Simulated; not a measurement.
# CoBi: magnetic order and moments, part 3 of 4

This session on CoBi sets out to relax the cell, then find which magnetic order is lowest.

DFT PBE, scalar-relativistic, plane waves, PAW for the base; runs at other levels say so in their headings and inputs. The steps go on from the part before. Steps at another level of theory say so in their titles or inputs.

## Step 6: Magnetic start: antiferromagnetic, doubled cell, propagation vector (0, 0, 1/2)

input.yaml

```yaml
crystal:
  lattice:
    - [0.0, 2.936253866, 2.936253866]
    - [2.936253866, 0.0, 2.936253866]
    - [5.872507732, 5.872507732, 0.0]
  atoms:
    - { symbol: Co, position: [0.0, 1.0, 1.0], spin: 2.0 }
    - { symbol: Bi, position: [0.25, 0.25, 0.125] }
    - { symbol: Co, position: [0.0, 1.0, 0.5], spin: -2.0 }
    - { symbol: Bi, position: [0.25, 0.25, 0.625] }
basis:
  ecutwfc: 420
kpoints:
  mp_grid: { grid: [12, 12, 6] }
hamiltonian:
  xc: pbe
scf:
  occupations: { method: gaussian, width: 0.1 }
  lower_state_search: "off"
output:
  forces: true
  stress: true
  eigenvalues: true
  populations: true
  write_density: true
  write_potential: true
  elf: true
  volumetric_format: npy
magnetization:
  spin_polarized: true
```

The run is started by

```sh
dft run input.yaml --threads 1 --pin off --max-ram 2560MiB --backend cpu --events-out ev --progress --plain --runs-dir out
```

Output:

```text
Warning: RAYON_NUM_THREADS=1 ignored (pool sized by the plan → 1); use --threads N
Engine: dft, aarch64-unknown-linux-gnu
Pseudopotentials: kind: paw
Pseudopotential: Co, paw, valence charge 17, recommended cutoff 420 eV (normal), Co.paw
Pseudopotential: Bi, paw, valence charge 15, recommended cutoff 420 eV (normal), Bi.paw
Functional definition: PBE
  parameter kappa = 0.804
  parameter beta = 0.06672455060314922
  exchange = pbe_x(kappa = kappa, mu = beta*pi^2/3)
  correlation = pbe_c(beta = beta)
Crystal: 4 atoms, lattice volume = 101.261 Å³
Basis set: ecut = 420 eV, 1943 PW (Γ), exchange–correlation on 60×60×120 points (8 copies of the dense FFT grid, shifted against one another)
Bands: 41, of which v1, the nominal top of the filled ones, is band 32 counted from 1 (31 counted from 0)
Symmetry: 6 space group operations
Space group: R3m (ITA 160), of the structure as read, at distance tolerance 4.7e-5 Å
Magnetic group: BNS 160.68 (UNI 1298), of the structure as read, at distance tolerance 4.7e-5 Å
k-points: 98 of 864 (time reversal used)
Non-local potential: Co, projectors of the file, l = 0: 3, l = 1: 2, l = 2: 3, l = 3: 1
Non-local potential: Bi, projectors of the file, l = 0: 2, l = 1: 2, l = 2: 2, l = 3: 2
PAW form: soft (Blöchl's): semilocal exchange-correlation on the pseudo side does not see the compensation charge
PAW one-centre angular grid: Co, 590 points (default); XC on 64 Gauss nodes
PAW one-centre angular grid: Bi, 590 points (default); XC on 64 Gauss nodes
Initial density: superposition of atomic densities (chi_scale 0.1, normalization cell)
Starting moments: Σ|m| = 4 μB on 2 of 4 sites
Starting magnetic order: antiferromagnet; a translation exchanges its spin sublattices: spin-degenerate at every k-point
Initial wavefunctions: pseudopotential atomic-orbital guess
Functional: x = pbe(κ = 0.804, μ = 0.2195149727645171), c = pbe(β = 0.06672455060314922)
SCF iter   1: F=—  HF=-35046.672773 eV  |F-HF|=—  |Δ(HF+E_count)|=         —  Δρ=1.48e-1 (↑1.48e-1 ↓1.48e-1)  dr2=5.08e1  dr2_m=7.72e0  M=0.000 μB ∫|m|=1.027 μB  β_m=0.30  ethr=3.10e-3  ⟨swp⟩=6.9  Hψ=16502  notcnv=0  defer=37
preconditioner: auto → Kerker (q_TF=auto, 2.527 Å⁻¹)  [metal: Δε(μ)=0.018 eV  Ē_g=15.249 eV  σ=0.100 eV  W_gap=0.10  n_scr=28 (ndim 8)  ℏωp=25.6 eV  f_vac=0.004  D(μ)=3.18/eV (n_scr^D=28)]
spin=Collinear: Kerker preconditioning applied to the charge; magnetization (m = ρ↑ − ρ↓) channel mixes plain (no charge-response kernel on spin).
SCF iter   2: F=—  HF=-35044.389080 eV  |F-HF|=—  |Δ(HF+E_count)|=    2.28e0  Δρ=8.64e-2 (↑8.64e-2 ↓8.64e-2)  dr2=1.56e1  dr2_m=4.54e-2  M=0.000 μB ∫|m|=3.122 μB  β_m=1.00  ethr=3.10e-3  ⟨swp⟩=3.0  Hψ=9632  notcnv=0  defer=312
SCF iter   3: F=—  HF=-35042.650057 eV  |F-HF|=—  |Δ(HF+E_count)|=    1.74e0  Δρ=3.02e-2 (↑3.02e-2 ↓3.02e-2)  dr2=1.44e0  dr2_m=6.70e-1  M=0.000 μB ∫|m|=2.279 μB  β_m=0.30  ethr=3.10e-3  ⟨swp⟩=2.7  Hψ=8737  notcnv=0  defer=277
SCF iter   4: F=—  HF=-35042.526892 eV  |F-HF|=—  |Δ(HF+E_count)|=   1.23e-1  Δρ=1.54e-2 (↑1.54e-2 ↓1.54e-2)  dr2=1.23e0  dr2_m=5.34e-3  M=0.000 μB ∫|m|=2.760 μB  β_m=1.00  ethr=2.24e-3  ⟨swp⟩=2.7  Hψ=8489  notcnv=0  defer=291
SCF iter   5: F=—  HF=-35042.359586 eV  |F-HF|=—  |Δ(HF+E_count)|=   1.67e-1  Δρ=1.10e-2 (↑1.10e-2 ↓1.10e-2)  dr2=1.49e-1  dr2_m=7.33e-2  M=0.000 μB ∫|m|=2.507 μB  β_m=0.30  ethr=1.92e-3  ⟨swp⟩=2.0  Hψ=4263  notcnv=0  defer=291
SCF iter   6: F=—  HF=-35042.347000 eV  |F-HF|=—  |Δ(HF+E_count)|=   1.26e-2  Δρ=1.09e-2 (↑1.09e-2 ↓1.09e-2)  dr2=8.40e-3  dr2_m=1.05e-1  M=0.000 μB ∫|m|=2.369 μB  β_m=0.30  ethr=2.32e-4  ⟨swp⟩=2.0  Hψ=7624  notcnv=0  defer=291
Mixer restart at iter 6: flushing history
spin-set hold released at iteration 6 (site moments contracting): the magnetisation degrees of freedom join the quasi-Newton model from the next iteration; the mixer history was flushed
SCF iter   7: F=—  HF=-35042.366659 eV  |F-HF|=—  |Δ(HF+E_count)|=   1.97e-2  Δρ=1.18e-2 (↑1.18e-2 ↓1.18e-2)  dr2=4.49e-2  dr2_m=1.14e-1  M=0.000 μB ∫|m|=2.259 μB  β_m=0.30  ethr=1.31e-5  ⟨swp⟩=2.0  Hψ=7386  notcnv=0  defer=291
SCF iter   8: F=—  HF=-35042.374502 eV  |F-HF|=—  |Δ(HF+E_count)|=   7.84e-3  Δρ=1.04e-2 (↑1.04e-2 ↓1.04e-2)  dr2=1.40e-2  dr2_m=9.45e-2  M=0.000 μB ∫|m|=2.230 μB  β_m=0.19  ethr=1.31e-5  ⟨swp⟩=2.0  Hψ=4797  notcnv=0  defer=287
SCF iter   9: F=—  HF=-35042.396966 eV  |F-HF|=—  |Δ(HF+E_count)|=   2.25e-2  Δρ=7.36e-3 (↑7.36e-3 ↓7.36e-3)  dr2=1.47e-2  dr2_m=4.53e-2  M=0.000 μB ∫|m|=2.088 μB  β_m=0.58  ethr=1.31e-5  ⟨swp⟩=2.0  Hψ=7245  notcnv=0  defer=287
SCF iter  10: F=—  HF=-35042.427781 eV  |F-HF|=—  |Δ(HF+E_count)|=   3.08e-2  Δρ=6.04e-3 (↑6.04e-3 ↓6.04e-3)  dr2=9.28e-2  dr2_m=5.95e-3  M=0.000 μB ∫|m|=1.628 μB  β_m=0.58  ethr=1.31e-5  ⟨swp⟩=2.1  Hψ=7077  notcnv=0  defer=287
SCF iter  11: F=—  HF=-35042.432405 eV  |F-HF|=—  |Δ(HF+E_count)|=   4.62e-3  Δρ=1.78e-3 (↑1.78e-3 ↓1.78e-3)  dr2=1.44e-3  dr2_m=2.52e-3  M=0.000 μB ∫|m|=1.091 μB  β_m=0.86  ethr=1.31e-5  ⟨swp⟩=2.0  Hψ=8255  notcnv=0  defer=285
SCF iter  12: F=—  HF=-35042.436998 eV  |F-HF|=—  |Δ(HF+E_count)|=   4.59e-3  Δρ=1.43e-3 (↑1.43e-3 ↓1.43e-3)  dr2=3.75e-3  dr2_m=8.93e-4  M=0.000 μB ∫|m|=0.777 μB  β_m=0.93  ethr=2.25e-6  ⟨swp⟩=2.2  Hψ=6839  notcnv=0  defer=285
SCF iter  13: F=—  HF=-35042.440082 eV  |F-HF|=—  |Δ(HF+E_count)|=   3.08e-3  Δρ=6.44e-4 (↑6.44e-4 ↓6.44e-4)  dr2=3.99e-4  dr2_m=2.60e-4  M=0.000 μB ∫|m|=0.367 μB  β_m=0.96  ethr=2.25e-6  ⟨swp⟩=2.6  Hψ=6955  notcnv=0  defer=285
SCF iter  14: F=—  HF=-35042.441349 eV  |F-HF|=—  |Δ(HF+E_count)|=   1.27e-3  Δρ=1.05e-3 (↑1.05e-3 ↓1.05e-3)  dr2=3.76e-3  dr2_m=1.46e-5  M=0.000 μB ∫|m|=0.017 μB  β_m=0.79  ethr=6.24e-7  ⟨swp⟩=3.0  Hψ=8088  notcnv=0  defer=285  recentre
SCF iter  15: F=—  HF=-35042.441065 eV  |F-HF|=—  |Δ(HF+E_count)|=   2.84e-4  Δρ=3.73e-4 (↑3.73e-4 ↓3.73e-4)  dr2=4.83e-4  dr2_m=2.98e-5  M=0.000 μB ∫|m|=0.065 μB  β_m=0.91  ethr=6.24e-7  ⟨swp⟩=2.0  Hψ=5199  notcnv=0  defer=285
SCF iter  16: F=—  HF=-35042.441131 eV  |F-HF|=—  |Δ(HF+E_count)|=   6.60e-5  Δρ=6.53e-4 (↑6.53e-4 ↓6.53e-4)  dr2=1.18e-3  dr2_m=2.01e-5  M=0.000 μB ∫|m|=0.073 μB  β_m=0.96  ethr=6.24e-7  ⟨swp⟩=2.0  Hψ=4863  notcnv=0  defer=285  recentre
SCF iter  17: F=—  HF=-35042.441084 eV  |F-HF|=—  |Δ(HF+E_count)|=   4.74e-5  Δρ=1.76e-4 (↑1.76e-4 ↓1.76e-4)  dr2=9.46e-5  dr2_m=2.63e-6  M=0.000 μB ∫|m|=0.036 μB  β_m=0.98  ethr=6.24e-7  ⟨swp⟩=2.0  Hψ=6523  notcnv=0  defer=285
SCF iter  18: F=—  HF=-35042.441094 eV  |F-HF|=—  |Δ(HF+E_count)|=   1.06e-5  Δρ=1.58e-5 (↑1.58e-5 ↓1.58e-5)  dr2=8.87e-7  dr2_m=7.87e-8  M=0.000 μB ∫|m|=0.005 μB  β_m=0.99  ethr=1.48e-7  ⟨swp⟩=2.0  Hψ=4954  notcnv=0  defer=285
SCF iter  19: F=—  HF=-35042.441095 eV  |F-HF|=—  |Δ(HF+E_count)|=   6.69e-7  Δρ=6.80e-6 (↑6.80e-6 ↓6.80e-6)  dr2=2.68e-7  dr2_m=1.08e-8  M=0.000 μB ∫|m|=0.001 μB  β_m=0.99  ethr=1.39e-9  ⟨swp⟩=2.7  Hψ=7268  notcnv=0  defer=286
SCF iter  20: F=—  HF=-35042.441095 eV  |F-HF|=—  |Δ(HF+E_count)|=   1.53e-7  Δρ=8.58e-6 (↑8.58e-6 ↓8.58e-6)  dr2=2.18e-7  dr2_m=2.07e-9  M=0.000 μB ∫|m|=0.001 μB  β_m=0.99  ethr=1.56e-10  ⟨swp⟩=16.3  Hψ=30929  notcnv=0
iter 21 did not close the SCF: its close was put off for a magnetic moment that had not settled (scf_convergence_deferred on its scf_iter line)
SCF iter  21: F=-35042.441095 eV  HF=-35042.441095 eV  |F-HF|=2.39e-9  |Δ(HF+E_count)|=   4.43e-9  Δρ=1.11e-6 (↑1.11e-6 ↓1.11e-6)  dr2=3.99e-9  dr2_m=3.29e-10  M=0.000 μB ∫|m|=0.000 μB  β_m=0.99  ethr=1.56e-10  ⟨swp⟩=7.1  Hψ=24736  notcnv=0
SCF iter  22: F=-35042.441095 eV  HF=-35042.441095 eV  |F-HF|=2.79e-9  |Δ(HF+E_count)|=   3.75e-9  Δρ=1.13e-6 (↑1.13e-6 ↓1.13e-6)  dr2=3.98e-9  dr2_m=5.01e-11  M=0.000 μB ∫|m|=0.000 μB  ethr=6.23e-12  ⟨swp⟩=5.6  Hψ=21559  notcnv=0
WARN: the starting moments were not kept: the SCF closed with an absolute magnetisation of 1.5e-4 μB, where they sum to 4 μB in size (2 sites). That is at most 0.1 of that sum. Measured as dr2_m measures the in/out step, that magnetisation stands 2.0e-8 eV from none, at or under the dr2_threshold of 1.0e-7 eV: it is no larger than a step whose dr2_m would equal this threshold. The system may hold no moment; this SCF shows only that its start led to no more than that. To try another start: raise the starting moments (crystal.atoms[].spin, magnetization.per_species, magnetization.initial_magnetization, or on a non-collinear deck that types none of these the spinor_matrix: blocks that start its atoms; where the total moment is fixed, keep their sum and leave initial_magnetization as it is; typed ones take the place of any that the run laid by itself, positive ones on a crystal's lanthanoids without a Hubbard term where scf.initial_density.shell_occupations: [] is typed) or, if the notice of its spin-set hold's release reads "site moments contracting" or "site moments show no strong build", lengthen the hold (scf.mixing.spin_hold: { on: { confirm: 4 } }). Each may lead to a state that holds a moment. A second SCF, from the converged charge density, with the starting moments and any scf.initial_density.shell_occupations laid on it anew, would have followed, and was not run: the deck does not ask for one (magnetization.retry_lost_moments is false, the default). To let it run, set magnetization.retry_lost_moments: true and run the deck again, where that key's refused combinations let it; where memory then withholds it, that run's warning says so.
SCF 1 converged in 22 iterations: F = -35042.441095 eV  dr2 = 3.98e-9
SCF converged after 22 iterations
Magnetization: 0.0000 μB (32.0000 up, 32.0000 down)
Absolute magnetization: 0.0002 μB (∫|ρ↑−ρ↓|, with the PAW one-centre terms)
Spin contamination: 0.0000 ħ² per cell (⟨S²⟩ above its minimum at these occupations)
Per-site moments (μB) at R_I (Å): [(6.466740344108117e-5, 1.0489340564654608), (-1.816863454239839e-6, 1.048934056465461), (-6.466740344108117e-5, 1.048934056465461), (1.8168634542398464e-6, 1.0489340564654608)]
Free energy (F): -35042.441095 eV
Harris-Foulkes:  -35042.441095 eV  (|F-HF|=2.79e-9)
Internal energy: -35042.418459 eV  (E = F + TS)
E sigma→0 (E₀):  -35042.429777 eV
Entropy (-TS):   -0.022636 eV (-5.659 meV/atom)
Fermi energy:    9.980474 eV
--- Per-component energies (eV) ---
  E_band       = -953.773147
  E_kinetic    = 1516.798274
  E_local      = -11425.397152  (includes V_loc(G=0)·N_el)
  E_nonlocal   = 2046.912481
  E_hartree    = 4589.253842
  E_xc         = -614.529058
  E_vxc        = -691.284677  (∫ρ·V_xc dr)
  E_paw        = -24374.068335  (= ΣΔE_a)
  E_vpaw       = -1579.302415  (= ΣTr[D̂ρ^β])
  E_aug_tail   = -0.000688  (compensation charges beyond the density's cutoff)
  E_ewald      = -6781.387823
  E_smearing   = -0.022636  (= −TS)
  E_closure    = -0.000000  (closes the sum)
  Σ components = -35042.441095   (vs F -35042.441095, Δ=0.00e0)
--- Forces (eV/Å), atoms counted from 1 ---
  atom   1  Co    -0.00000043    -0.00000043     0.00000043
  atom   2  Bi     0.00000010     0.00000010    -0.00000010
  atom   3  Co    -0.00000043    -0.00000043     0.00000043
  atom   4  Bi     0.00000010     0.00000010    -0.00000010
  max |Σ_I F_I| component: 6.44e-7 eV/Å
--- Stress (GPa, compression-positive) ---
       -0.009848      -0.000000       0.000000
       -0.000000      -0.009848       0.000000
        0.000000       0.000000      -0.009848
  P = ⅓ Tr σ = -0.0098 GPa (-0.098 kbar)
--- Band table (eV; the first three rows and the last of 196) ---
  k-point 0 ↑: bands = ["-84.1092", "-84.1091", "-47.4550", "-47.4546", "-47.4546", "-47.4545", "-47.4545", "-47.4545", "-12.3766", "-12.3764", "-12.3764", "-12.3764", "-12.3652", "-12.3652", "-12.3233", "-12.3233", "-12.3172", "-12.3172", "-1.8289", "-0.6547", "5.7507", "8.0112", "8.0112", "8.0112", "8.1528", "8.1528", "9.2220", "9.2220", "9.2435", "9.2435", "9.3170", "12.1326", "12.1326", "13.8076", "13.8586", "13.8586", "13.8586", "14.4934", "16.6768", "16.6768", "16.6768"]
  k-point 1 ↑: bands = ["-84.1092", "-84.1091", "-47.4549", "-47.4546", "-47.4546", "-47.4546", "-47.4545", "-47.4545", "-12.3766", "-12.3763", "-12.3754", "-12.3754", "-12.3657", "-12.3657", "-12.3231", "-12.3231", "-12.3178", "-12.3178", "-1.7669", "-0.7578", "5.9472", "7.9004", "8.0246", "8.0246", "8.1487", "8.1487", "9.2148", "9.2148", "9.2301", "9.2301", "9.4290", "12.2219", "12.2219", "12.6407", "13.6788", "13.6788", "14.5168", "14.6032", "16.8731", "16.8848", "16.8848"]
  k-point 2 ↑: bands = ["-84.1092", "-84.1091", "-47.4549", "-47.4547", "-47.4546", "-47.4546", "-47.4545", "-47.4545", "-12.3765", "-12.3763", "-12.3730", "-12.3730", "-12.3673", "-12.3673", "-12.3224", "-12.3224", "-12.3194", "-12.3194", "-1.5888", "-1.0147", "6.4496", "7.5731", "8.0593", "8.0593", "8.1328", "8.1328", "9.1996", "9.1996", "9.2047", "9.2047", "9.7867", "11.4280", "12.4728", "12.4728", "13.2787", "13.2787", "14.5845", "14.7658", "17.2917", "17.2917", "17.4724"]
  k-point 97 ↓: bands = ["-84.1092", "-84.1091", "-47.4549", "-47.4549", "-47.4547", "-47.4547", "-47.4546", "-47.4546", "-12.3759", "-12.3759", "-12.3651", "-12.3651", "-12.3531", "-12.3531", "-12.3247", "-12.3247", "-12.3142", "-12.3142", "-0.3443", "-0.3443", "6.5259", "6.5259", "7.1633", "7.1633", "8.3004", "8.3004", "9.0290", "9.0291", "9.2058", "9.2058", "9.5064", "9.5064", "9.8434", "9.8434", "10.8811", "10.8811", "15.3905", "15.3905", "18.1889", "18.1889", "19.1418"]
--- Löwdin populations: 4 sites ---
  site symbol       q [e]    m [muB]
     0     Co     16.7256     0.0001
     1     Bi     15.0887    -0.0000
     2     Co     16.7256    -0.0001
     3     Bi     15.0887     0.0000
  spilling = 0.005801 (of n_electrons = 64.000000)
```

It took 1.8 min on 1 thread of Arm Neoverse V1, shared host; peak memory 0.67 GiB.

By site:

| atom | Löwdin electrons |
| --- | --- |
| Co1 | 16.73 |
| Bi2 | 15.09 |
| Co3 | 16.73 |
| Bi4 | 15.09 |

The Löwdin counts miss 0.37 of the 64 electrons, which the atomic orbitals do not span, so they are no charges.

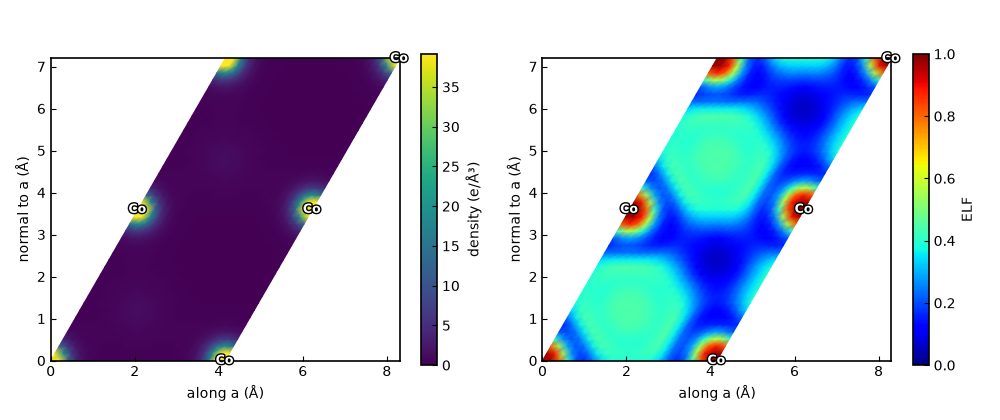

Density (left) and ELF (right) in a lattice plane of the grid's cell (edges 4.15 and 8.30 Å, at 0.000 of the third edge), which holds Co. Only atoms in the plane are labelled; the density scale stops at 39.16 e/Å³. Both are smooth fields of the valence electrons: close to the nuclei they are not physical.

Read-out: -8760.6074 eV/atom at zero smearing, pressure -0.01 GPa and no gap on the mesh. The moments have vanished. The log warns that the starting moments were lost.

## Step 7: Which state is lowest

All runs keep the base geometry. A propagation vector, in units of the reciprocal vectors, doubles the cell. Energies are extrapolated to zero smearing. The moments by site are integrated in spheres around the atoms, sized by the neighbour distance.

| start | ends | energy above the lowest (meV/atom) | site moments (μB) | gap on the mesh (eV) | pressure (GPa) | CPU time |
| --- | --- | --- | --- | --- | --- | --- |
| no spin | non-magnetic (imposed) | 0.00 | none | metal | 0.0 | 7 s |
| large parallel starting moments | non-magnetic | 0.00 | none over 0.05 | metal | 0.0 | 35 s |
| antiferromagnetic, doubled cell, propagation vector (0, 0, 1/2) | non-magnetic | 0.00 | none over 0.05 | metal | 0.0 | 1.8 min |

## Step 8: Start: no spin polarisation, with r2SCAN

input.yaml

```yaml
crystal:
  lattice:
    - [0.0, 2.936253866, 2.936253866]
    - [2.936253866, 0.0, 2.936253866]
    - [2.936253866, 2.936253866, 0.0]
  atoms:
    - { symbol: Co, position: [0.0, 0.0, 0.0] }
    - { symbol: Bi, position: [0.25, 0.25, 0.25] }
basis:
  ecutwfc: 500
kpoints:
  mp_grid: { grid: [12, 12, 12] }
hamiltonian:
  xc: r2scan
scf:
  occupations: { method: gaussian, width: 0.1 }
  lower_state_search: "off"
output:
  forces: true
  stress: true
  eigenvalues: true
  write_density: true
  write_potential: true
  elf: true
  volumetric_format: npy
```

The run is started by

```sh
dft run input.yaml --threads 1 --pin off --max-ram 2560MiB --backend cpu --events-out ev --progress --plain --runs-dir out
```

Output, cut to the lines that bear on the results:

```text
Warning: RAYON_NUM_THREADS=1 ignored (pool sized by the plan → 1); use --threads N
[...]
[... 1 set-up line as earlier in the session ...]
Pseudopotential: Co, paw, valence charge 17, recommended cutoff 500 eV (meta_gga), Co.paw
Pseudopotential: Bi, paw, valence charge 15, recommended cutoff 500 eV (meta_gga), Bi.paw
Functional definition: r2SCAN
[...]
Crystal: 2 atoms, lattice volume = 50.630 Å³
[...]
--- Stress (GPa, compression-positive) ---
       -2.080759       0.000000       0.000000
        0.000000      -2.080759      -0.000000
        0.000000      -0.000000      -2.080759
  P = ⅓ Tr σ = -2.0808 GPa (-20.808 kbar)
--- Band table (eV; the first three rows and the last of 72) ---
  k-point 0: bands = ["-87.7335", "-49.6311", "-49.6311", "-49.6311", "-13.2266", "-13.2266", "-13.2266", "-13.1663", "-13.1663", "-2.4205", "7.7870", "7.7870", "7.7870", "8.9589", "8.9589", "13.8679", "13.8679", "13.8679", "14.2265", "16.8852"]
[...]
```

It took 24 s on 1 thread of Arm Neoverse V1, shared host; peak memory 0.53 GiB.

The maps below are laid out on this run's own conventional cell (a, b, c = 5.873, 5.873, 5.873 Å).

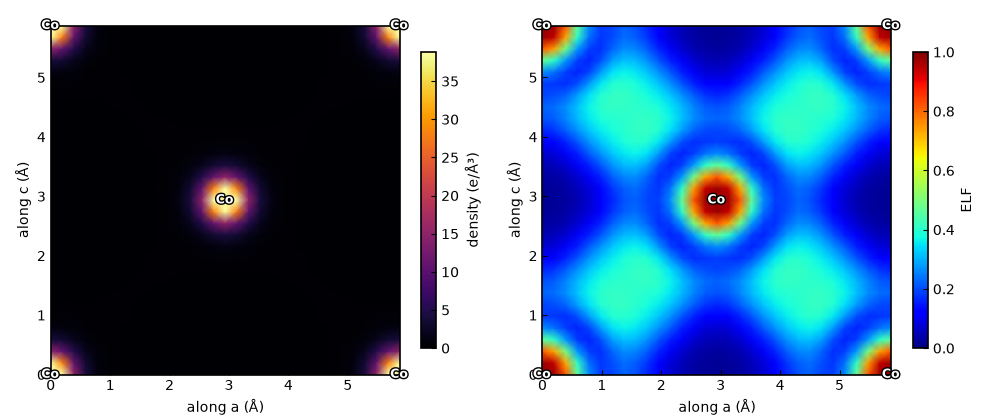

Density (left) and ELF (right) in a lattice plane of the grid's cell (edges 5.87 and 5.87 Å, at 0.000 of the third edge), which holds Co. Only atoms in the plane are labelled; the density scale stops at 38.82 e/Å³. Both are smooth fields of the valence electrons: close to the nuclei they are not physical.

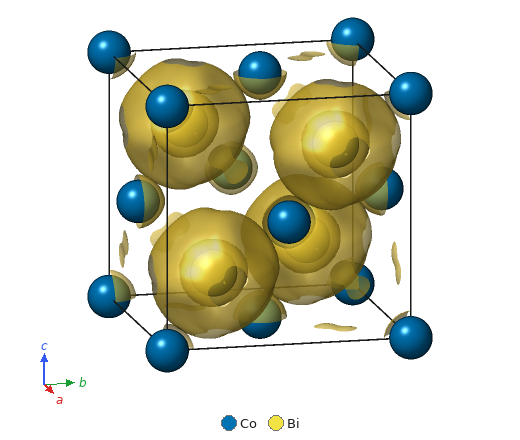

Surface of ELF = 0.40, drawn in one cell.

The highest ELF values outside the cores: 0.46 between the atoms, 1.3 Å from Bi.

Read-out: -8770.3892 eV/atom at zero smearing, pressure -2.08 GPa and no gap on the mesh.

(Part 3 of 4 ends here.)
